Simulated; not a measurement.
# Scatterers in a linear Au chain, part 2 of 5

Aim: how strongly do single defects scatter electrons in this chain?

DFT LDA, plane waves, PAW; relaxation of a chain's period (the session's first sound run).

So far. Step 2 (Relaxing the period): The cell's length comes to 2.490 Å with no moment.

### Step 3. Bands of the perfect wire

This step: DFT LDA, plane waves, PAW; channels and complex bands of a perfect chain.

At the relaxed period the Bloch states of the perfect chain are found at each energy: those that move forward count the open channels, and those that decay describe how a disturbance dies away inside the wire itself. An energy step of 0.035 eV is under the 0.039 eV that the program asks for its thermal average at 300 K.

The input, input.yaml:

```yaml
crystal:
  lattice:
    - [7.5, 0.0, 0.0]
    - [0.0, 7.5, 0.0]
    - [0.0, 0.0, 2.489953938]
  atoms:
    - { symbol: Au, position: [0.5, 0.5, 0.0] }
kpoints:
  mp_grid: { grid: [1, 1, 33] }
scf:
  occupations: { method: fermi_dirac, width: 0.05 }
hamiltonian:
  xc: lda
output:
  transmission:
    e_range: [-2, 2]
    de: 0.035
    kmesh: [1, 1]
    reduced_basis: true
    leads: [[0, 0]]
```

Started as:

```console
dft run input.yaml --threads 4 --pin off --max-ram 8192MiB --backend cpu --events-out ev --progress --plain --runs-dir out
```

Numbers of over 12 decimals in the logs are rounded to 6 here.

Output:

```text
[...]
Crystal: 1 atoms, lattice volume = 140.060 Å³
Basis set: ecut = 420 eV, 2729 PW (Γ)
Bands: 14, of which v1, the nominal top of the filled ones, is band 10 counted from 1 (9 counted from 0)
Symmetry: 16 space group operations
[...]
k-points: 17 of 33
[...]
SCF iter   1: F=—  HF=-12862.745966 eV  |F-HF|=—  |Δ(HF+E_count)|=         —  Δρ=2.71e-3  dr2=2.78e-3  ethr=1.77e-3  ⟨swp⟩=5.9  Hψ=1367  notcnv=0
[...]
SCF iter   6: F=-12862.746950 eV  HF=-12862.746950 eV  |F-HF|=4.18e-11  |Δ(HF+E_count)|=   3.18e-9  Δρ=5.54e-7  dr2=3.10e-10  ethr=6.80e-11  ⟨swp⟩=2.9  Hψ=741  notcnv=0
SCF 1 converged in 6 iterations: F = -12862.746950 eV  dr2 = 3.10e-10
[...]
transmission: 4 of 24 steps passed
transmission: 8 of 24 steps passed
[...]
transmission: 24 of 24 steps passed
SCF converged after 6 iterations
Free energy (F): -12862.746950 eV
[...]
Internal energy: -12862.731733 eV  (E = F + TS)
E sigma→0 (E₀):  -12862.739342 eV
Entropy (-TS):   -0.015216 eV (-15.216 meV/atom)
Fermi energy:    -3.643294 eV
[...]
--- Band table (eV; the first three rows and the last of 17) ---
  k-point 0: bands = [... 6 lower, -5.3158, -5.0165, -3.6320, -3.6320, 0.4876, 0.4876, 2.5925, 3.9368]
  k-point 1: bands = [... 6 lower, -5.3099, -5.0027, -3.6848, -3.6848, 0.5390, 0.5390, 2.6138, 3.9579]
  k-point 2: bands = [... 6 lower, -5.2925, -4.9613, -3.8346, -3.8346, 0.6858, 0.6858, 2.6775, 4.0210]
  k-point 16: bands = [... 6 lower, -4.6258, -4.6251, -3.8226, 1.0942, 3.8058, 6.4290, 6.4290, 8.1635]
--- Transmission ---
  basis      : 497 plane waves across, 4 finite elements along
  points     : 1, standing for a mesh of 1 x 1
  filling    : by the input's occupations and mesh, since the crystals that have channels conduct as metals do. If one of these is a semiconductor, that mesh has misplaced its level
  energies   : 115 from -2.000000 to 1.990000 eV about the Fermi level, 0.035000 eV apart; the leads are filled to 0.000000 eV, and channels, transmission and decay are at -0.005000 eV
  crystal 0  : Au1, at the sites [0, 0], period 2.4900 Å: whole cells are its period
    offset         : up to 0.0000 Å between an atom of the period and one for which it stands
    filled         : 12.9 meV over the level at which it is neutral
    channels       : 3.000000e0 a spin
    conductance    : 3.0493e14 S/m² at 300 K; may be off by some 0.1 % by where its bands' edges are placed, 10.1 % from the distance to neutral
```

Run time: 6 s. Hardware: 4 threads of Intel Xeon Platinum 8375C at 2.90GHz (Ice Lake), shared host; peak memory 0.51 GiB; 20 s of CPU time.

This step gave:

```
energy at zero smearing                                  : -12862.7393 eV
channels at the energy nearest the Fermi level, one spin : 3
conductance of the lead as this run defines it           : 2.214 G₀
band gap                                                 : 0 eV
```

Table of open channels of the lead, one spin by energy, zero at the Fermi level:

```
energy (eV)  open channels of the lead, one spin
    -2.0000                                    3
    -1.7550                                    3
    -1.5100                                    5
    -1.2650                                    6
    -0.9850                                    6
    -0.7400                                    4
    -0.4950                                    4
    -0.2500                                    4
    -0.0050                                    3
     0.2400                                    1
     0.4850                                    1
     0.7650                                    1
     1.0100                                    1
     1.2550                                    1
     1.5000                                    1
     1.7450                                    1
```

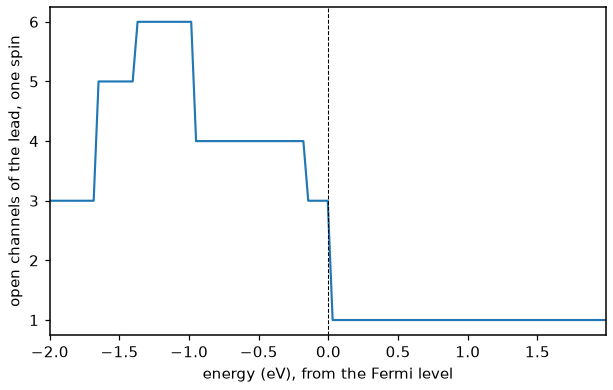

Open channels of the lead, one spin against energy.

The slowest values at each energy, most degenerate partners merged, listed up to 1.5 1/Å. The Im kz of the slowest decaying states by energy, zero at the Fermi level:

```csv
energy (eV),decay 1 (Å⁻¹),decay 2 (Å⁻¹),decay 3 (Å⁻¹),decay 4 (Å⁻¹)
-2.000,0.508,0.536,0.539,1.49
-1.510,0.240,1.45,1.45,-
-0.985,1.40,1.40,-,-
-0.495,0.581,0.581,1.36,1.36
-0.005,0.196,0.758,0.758,1.31
0.485,0.213,0.386,0.867,0.867
1.010,0.285,0.503,0.949,0.949
1.500,0.319,0.578,1.01,1.01
```

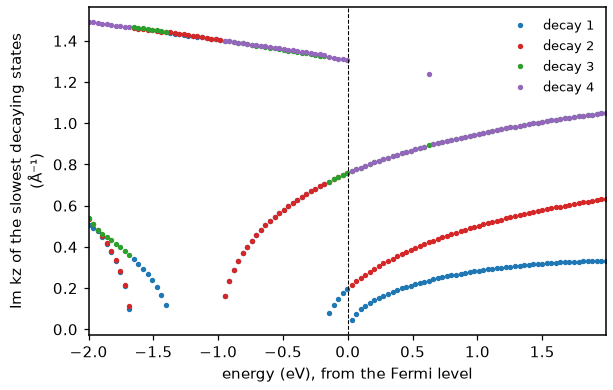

Im kz of the slowest decaying states against energy.

By hand: the program gives 3.0493 × 10^14 S/m² over the cell's cross-section of 56.25 Å² = 5.625 × 10^-19 m², so one cell conducts 1.715 × 10^-4 S. Divided by G0 = 2e²/h = 7.748 × 10^-5 S this is 2.21 G0, a resistance of 5.83 kΩ.

At the computed energy nearest the Fermi level there are 3 channels a spin, and the thermal average gives 2.21 G₀.

### Step 4. Relaxing the junction, 14 atoms, defect Li placed at the side, bridge site

This step: DFT LDA, plane waves, PAW; relaxation of a junction in a chain, ends held.

System of this step: linear Au chain, Li placed at the side, bridge site. The cell holds 14 atoms: 13 Au and 1 Li. Cell: a = 7.500 Å, b = 7.500 Å, c = 32.369 Å, α = 90.0°, β = 90.0°, γ = 90.0°. Regions: held atoms, 7 atoms (7 Au); free atoms, 7 atoms (6 Au and 1 Li). Vacuum lies along a and b. The structure's axis is c.

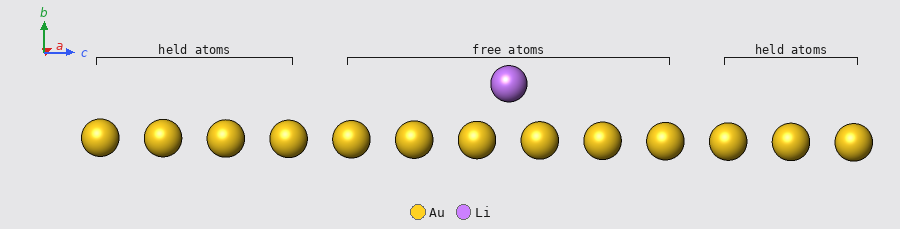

The cell of this step (gold yellow, lithium purple).

7 atoms at the defect are free to relax, while 7 stay where the perfect chain has them, so that the ends still repeat as a lead.

The input, input.yaml:

```yaml
crystal:
  lattice:
    - [7.5, 0.0, 0.0]
    - [0.0, 7.5, 0.0]
    - [0.0, 0.0, 32.3694011946]
  atoms:
    - { symbol: Au, position: [0.5, 0.5, 0.0] }
    - { symbol: Au, position: [0.5, 0.5, 0.076923077] }
    - { symbol: Au, position: [0.5, 0.5, 0.153846154] }
    - { symbol: Au, position: [0.5, 0.5, 0.230769231] }
    - { symbol: Au, position: [0.5, 0.5, 0.307692308] }
    - { symbol: Au, position: [0.5, 0.5, 0.384615385] }
    - { symbol: Au, position: [0.5, 0.5, 0.461538462] }
    - { symbol: Au, position: [0.5, 0.5, 0.538461538] }
    - { symbol: Au, position: [0.5, 0.5, 0.615384615] }
    - { symbol: Au, position: [0.5, 0.5, 0.692307692] }
    - { symbol: Au, position: [0.5, 0.5, 0.769230769] }
    - { symbol: Au, position: [0.5, 0.5, 0.846153846] }
    - { symbol: Au, position: [0.5, 0.5, 0.923076923] }
    - { symbol: Li, position: [0.5, 0.796886888, 0.5006124] }
kpoints:
  mp_grid: { grid: [1, 1, 2] }
scf:
  occupations: { method: fermi_dirac, width: 0.05 }
hamiltonian:
  xc: lda
relax:
  constraints: [{ sites: [0, 1, 2, 3, 10, 11, 12] }]
  f_tol: 0.03
  max_steps: 40
```

Output:

```text
[...]
Crystal: 14 atoms, lattice volume = 1820.779 Å³
Basis set: ecut = 420 eV, 35573 PW (Γ)
Bands: 150, of which v1, the nominal top of the filled ones, is band 125 counted from 1 (124 counted from 0)
Symmetry: 2 space group operations
[...]
k-points: 2
[...]
SCF iter   1: F=—  HF=-167419.708196 eV  |F-HF|=—  |Δ(HF+E_count)|=         —  Δρ=4.09e-3  dr2=3.62e0  ethr=1.77e-3  ⟨swp⟩=7.5  Hψ=1293  notcnv=0  defer=12
[...]
SCF iter  10: F=-167419.593840 eV  HF=-167419.593852 eV  |F-HF|=1.22e-5  |Δ(HF+E_count)|=   2.78e-7  Δρ=1.67e-5  dr2=1.43e-5  ethr=9.00e-9  ⟨swp⟩=4.0  Hψ=914  notcnv=0
SCF 1 converged in 10 iterations: F = -167419.593840 eV  dr2 = 1.43e-5
[...]
relax step   1: F+E_penalty+E_count = -167419.59383958 eV  Δ(F+E_penalty+E_count) = +0.000e0 eV  max|allowed force component| = 3.814e-1 eV/Å  Δτ_max = 0.0000 Å  (10 SCF iters, dr2 threshold 2.25e-5 eV, accepted)
[...]
SCF iter   9: F=-167419.632756 eV  HF=-167419.632757 eV  |F-HF|=1.14e-6  |Δ(HF+E_count)|=   4.09e-7  Δρ=5.21e-6  dr2=1.44e-6  ethr=3.64e-9  ⟨swp⟩=3.5  Hψ=822  notcnv=0
SCF 2 converged in 9 iterations: F = -167419.632756 eV  dr2 = 1.44e-6
relax step   2: F+E_penalty+E_count = -167419.63275594 eV  Δ(F+E_penalty+E_count) = -3.892e-2 eV  max|allowed force component| = 1.479e-1 eV/Å  Δτ_max = 0.1857 Å  (9 SCF iters, dr2 threshold 9.09e-6 eV, accepted)
SCF iter   1: F=—  HF=-167419.834001 eV  |F-HF|=—  |Δ(HF+E_count)|=         —  Δρ=4.18e-3  dr2=2.82e-1  ethr=9.41e-4  ⟨swp⟩=5.0  Hψ=718  notcnv=0  defer=37
[...]
SCF iter  12: F=-167419.764732 eV  HF=-167419.764732 eV  |F-HF|=6.02e-7  |Δ(HF+E_count)|=   8.19e-8  Δρ=4.12e-6  dr2=6.98e-7  ethr=5.47e-10  ⟨swp⟩=4.0  Hψ=791  notcnv=0
SCF 3 converged in 12 iterations: F = -167419.764732 eV  dr2 = 6.98e-7
relax step   3: F+E_penalty+E_count = -167419.76473179 eV  Δ(F+E_penalty+E_count) = -1.320e-1 eV  max|allowed force component| = 3.542e-1 eV/Å  Δτ_max = 0.1949 Å  (12 SCF iters, dr2 threshold 1.37e-6 eV, accepted)
[... from here on, the SCF cycles and remarks between the steps are left out ...]
relax step   4: F+E_penalty+E_count = -167420.03868110 eV  Δ(F+E_penalty+E_count) = -2.739e-1 eV  max|allowed force component| = 3.792e-1 eV/Å  Δτ_max = 0.2000 Å  (10 SCF iters, dr2 threshold 1.88e-5 eV, accepted)
relax step   5: F+E_penalty+E_count = -167420.20686667 eV  Δ(F+E_penalty+E_count) = -1.682e-1 eV  max|allowed force component| = 2.212e-1 eV/Å  Δτ_max = 0.1947 Å  (8 SCF iters, dr2 threshold 1.00e-4 eV, accepted)
relax step   6: F+E_penalty+E_count = -167420.27662928 eV  Δ(F+E_penalty+E_count) = -6.976e-2 eV  max|allowed force component| = 7.592e-2 eV/Å  Δτ_max = 0.2000 Å  (9 SCF iters, dr2 threshold 1.67e-5 eV, accepted)
relax step   7: F+E_penalty+E_count = -167420.31007792 eV  Δ(F+E_penalty+E_count) = -3.345e-2 eV  max|allowed force component| = 4.709e-2 eV/Å  Δτ_max = 0.2000 Å  (15 SCF iters, accepted)
relax step   8: F+E_penalty+E_count = -167420.31976277 eV  Δ(F+E_penalty+E_count) = -9.685e-3 eV  max|allowed force component| = 7.225e-2 eV/Å  Δτ_max = 0.1777 Å  (15 SCF iters, accepted)
relax step   9: F+E_penalty+E_count = -167420.32536283 eV  Δ(F+E_penalty+E_count) = -5.600e-3 eV  max|allowed force component| = 8.264e-2 eV/Å  Δτ_max = 0.1620 Å  (10 SCF iters, dr2 threshold 2.01e-6 eV, accepted)
relax step  10: F+E_penalty+E_count = -167420.32642844 eV  Δ(F+E_penalty+E_count) = -1.066e-3 eV  max|allowed force component| = 4.387e-2 eV/Å  Δτ_max = 0.0509 Å  (5 SCF iters, dr2 threshold 6.83e-6 eV, accepted)
SCF iter   1: F=—  HF=-167420.328552 eV  |F-HF|=—  |Δ(HF+E_count)|=         —  Δρ=2.46e-4  dr2=8.70e-4  ethr=2.47e-6  ⟨swp⟩=4.5  Hψ=643  notcnv=0  defer=36
[...]
SCF iter   9: F=-167420.326663 eV  HF=-167420.326663 eV  |F-HF|=4.07e-8  |Δ(HF+E_count)|=   1.05e-9  Δρ=8.90e-7  dr2=4.54e-8  ethr=4.00e-11  ⟨swp⟩=4.0  Hψ=914  notcnv=0
SCF 11 converged in 9 iterations: F = -167420.326663 eV  dr2 = 4.54e-8
relax step  11: F+E_penalty+E_count = -167420.32666258 eV  Δ(F+E_penalty+E_count) = -2.341e-4 eV  max|allowed force component| = 8.605e-3 eV/Å  Δτ_max = 0.0129 Å  (9 SCF iters, accepted)
SCF converged after 9 iterations
Free energy (F): -167420.326663 eV
[...]
Internal energy: -167420.194538 eV  (E = F + TS)
E sigma→0 (E₀):  -167420.260600 eV
Entropy (-TS):   -0.132125 eV (-9.437 meV/atom)
Fermi energy:    -3.269767 eV
[...]
--- Forces (eV/Å), atoms counted from 1 ---
  atom   1  Au     0.00000000     0.11320106    -0.00004506
  atom   2  Au     0.00000000    -0.03509338    -0.04420582
  atom   3  Au     0.00000000    -0.20414972     0.05711036
  atom   4  Au     0.00000000     0.18180612     0.73819027
  atom   5  Au     0.00000000     0.00277864    -0.00393844
  atom   6  Au     0.00000000    -0.00208320    -0.00063927
  atom   7  Au     0.00000000     0.00023183    -0.00346760
  atom   8  Au     0.00000000    -0.00475602    -0.00029508
  atom   9  Au     0.00000000     0.00860507     0.00007622
  atom  10  Au     0.00000000    -0.00665384     0.00527730
  atom  11  Au     0.00000000     0.18439977    -0.73574783
  atom  12  Au     0.00000000    -0.20343823    -0.05647452
  atom  13  Au     0.00000000    -0.03532692     0.04368090
  atom  14  Li     0.00000000     0.00053580     0.00047818
  max |Σ_I F_I| component: 5.70e-5 eV/Å
--- Relaxed structure (11 steps of the walk, 11 accepted, 0 SCFs on fresh bases) ---
  F+E_penalty+E_count = -167420.32666258 eV   max|allowed force component| = 8.605e-3 eV/Å
  atoms:
    - { symbol: Au, position: [0.5, 0.5, 0.0] }
    - { symbol: Au, position: [0.5, 0.5, 0.076923077] }
    - { symbol: Au, position: [0.5, 0.5, 0.153846154] }
    - { symbol: Au, position: [0.5, 0.5, 0.230769] }
    - { symbol: Au, position: [0.5, 0.387556, 0.305460] }
    - { symbol: Au, position: [0.5, 0.483026, 0.381312] }
    - { symbol: Au, position: [0.5, 0.407937, 0.459114] }
    - { symbol: Au, position: [0.5, 0.408036, 0.540772] }
    - { symbol: Au, position: [0.5, 0.482343, 0.618607] }
    - { symbol: Au, position: [0.5, 0.387940, 0.694519] }
    - { symbol: Au, position: [0.5, 0.5, 0.769230769] }
    - { symbol: Au, position: [0.5, 0.5, 0.846154] }
    - { symbol: Au, position: [0.5, 0.5, 0.923077] }
    - { symbol: Li, position: [0.5, 0.680853, 0.499926] }
```

Wall time 61 s (4 threads); peak memory 2.5 GiB; 3.9 min of CPU time.

Step by step:

| step | energy less that of the first step (eV) | largest force component (eV/Å) |
| --- | --- | --- |
| 1 | 0.0000 | 0.3814 |
| 2 | -0.0389 | 0.1479 |
| 3 | -0.1709 | 0.3542 |
| 4 | -0.4448 | 0.3792 |
| 5 | -0.6130 | 0.2212 |
| 6 | -0.6828 | 0.0759 |
| 7 | -0.7162 | 0.0471 |
| 8 | -0.7259 | 0.0722 |
| 9 | -0.7315 | 0.0826 |
| 10 | -0.7326 | 0.0439 |
| 11 | -0.7328 | 0.0086 |

The run keeps the 2 symmetry operations that it works with, so distortions that break them were not tested.

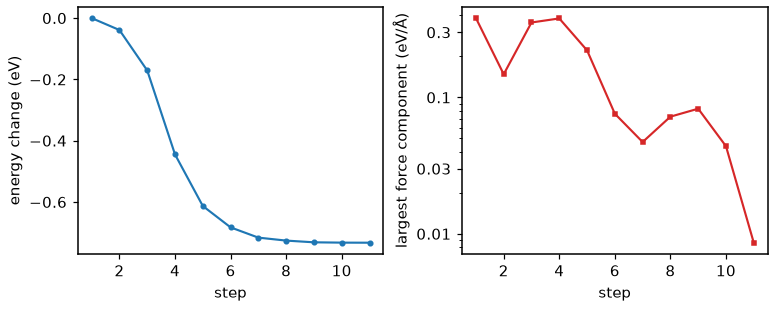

Energy and largest force along the relaxation.

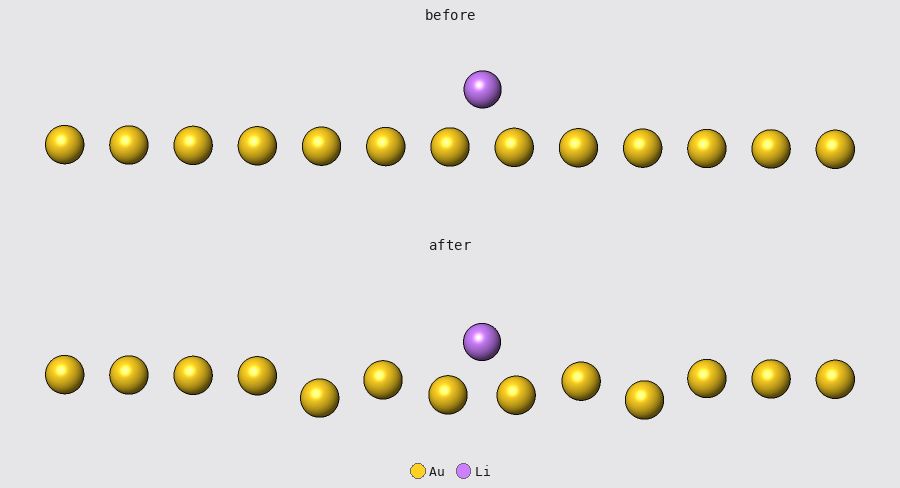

The structure before and after the relaxation, drawn at the same scale.

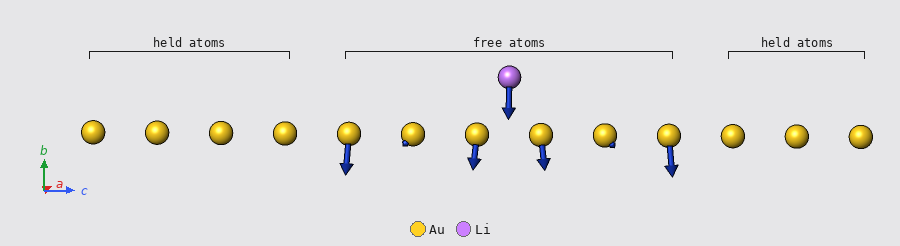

Displacements in the relaxation, exaggerated; the longest in the cell stands for 0.87 Å.

The atoms that moved most (Å):

```csv
atom,dx,dy,dz,length
Li14,0.000,-0.870,-0.022,0.871
Au5,0.000,-0.843,-0.072,0.846
Au10,0.000,-0.840,0.072,0.843
Au7,0.000,-0.690,-0.078,0.695
Au8,0.000,-0.690,0.075,0.694
Au9,0.000,-0.132,0.104,0.169
Au6,0.000,-0.127,-0.107,0.166
```

This step gave:

* energy at zero smearing: -167420.2606 eV

The largest force component on a free atom ends at 0.009 eV/Å, under the limit of 0.03. Li ends nearest to Au at 2.44 Å and Au at 2.44 Å. 4 atoms of the wire itself, hydrogen apart, moved by over 0.45 Å, up to 0.85 Å.

(Part 2 of 5 ends here.)

[Logs are printed without paths, hosts, clocks, repeated set-up lines and the standing remarks that a program may print on its own settings, such as how far it seeks lower states.]

[Hosts, paths, dates, database ids (printed as entryN), source tags and the programs' standing remarks are cut or masked in the printed files.]
